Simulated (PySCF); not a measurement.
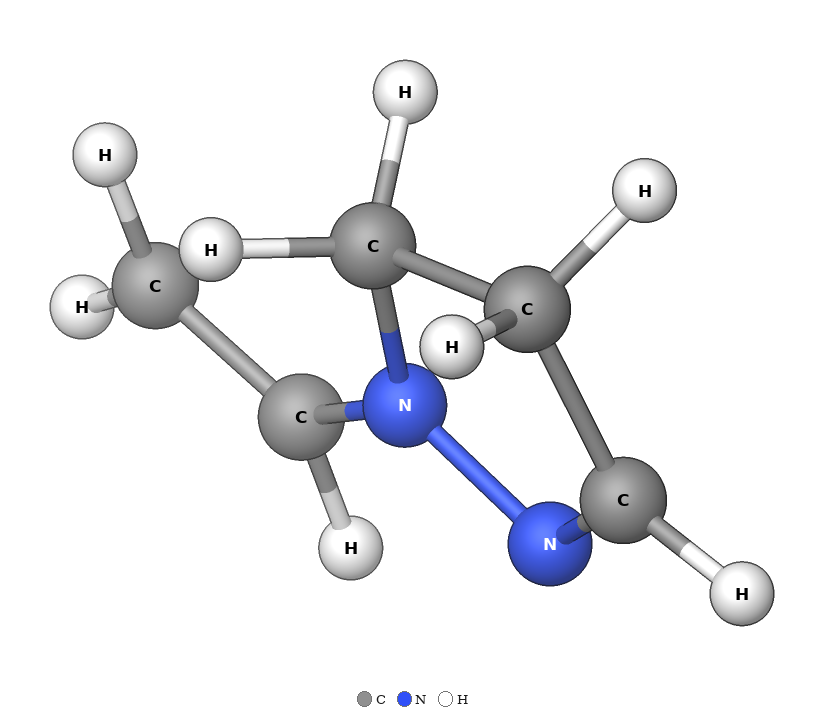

The computed structure is the end point of a GFN2-xTB optimisation. No frequency run is at hand to confirm it as a minimum. Method: ωB97X-D/def2-SVPD, gas phase (PySCF 2.14.0). Excitations: vertical, linear response.

> What is the LUMO energy (Kohn–Sham orbital)?

1.69 eV.

> Estimate the lowest vertical singlet excitation.

5.04 eV.

> Give the HOMO energy (Kohn–Sham orbital) at this level.

−7.27 eV.

> Give the dipole moment at this level.

2.61 D.

The TDDFT wB97X-D/def2-SVPD run behind this (15 atoms in its input) needed 83 s of wall time on one thread (processor not recorded).
